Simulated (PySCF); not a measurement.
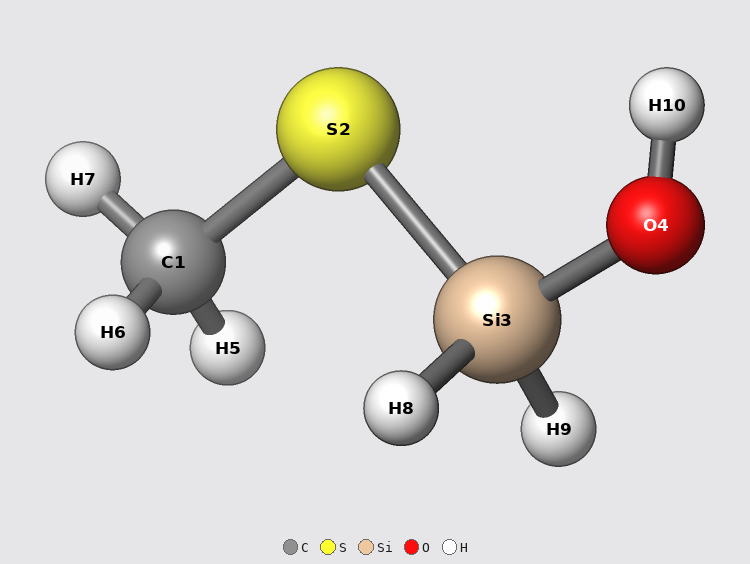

The computed structure is the end point of a GFN2-xTB optimisation. No frequency run is at hand to confirm it as a minimum. Method: B3LYP/pcJ-1 indirect spin-spin coupling, non-relativistic, gas phase (PySCF 2.14.0). Isotopes: 13C, 1H, 17O, 33S, 29Si.

Give the spin–spin coupling constants of these pairs, with the number of bonds between them: S2/Si3, Si3/H9, Si3/H8, Si3/O4, C1/Si3, Si3/H10, Si3/H5, Si3/H7, Si3/H6.

```tsv
pair	bonds apart	J (Hz)
S2, Si3	1	24.3
Si3, H9	1	−257.5
Si3, H8	1	−257.3
Si3, O4	1	−25.2
C1, Si3	2	−0.6
Si3, H10	2	−1.9
Si3, H5	3	−3.0
Si3, H7	3	−15.3
Si3, H6	3	−3.0
```

The geometry is semi-empirical. Around Si such bond lengths and angles can be off by a tenth of an ångström or more and by several degrees, and values that hang on the shape move with them.

The B3LYP/pcJ-1 indirect spin-spin coupling run behind this (10 atoms in its input) needed 27 s on one thread of Arm Neoverse N1, with a peak memory of 0.74 GiB. The host was shared, so the time is rough.
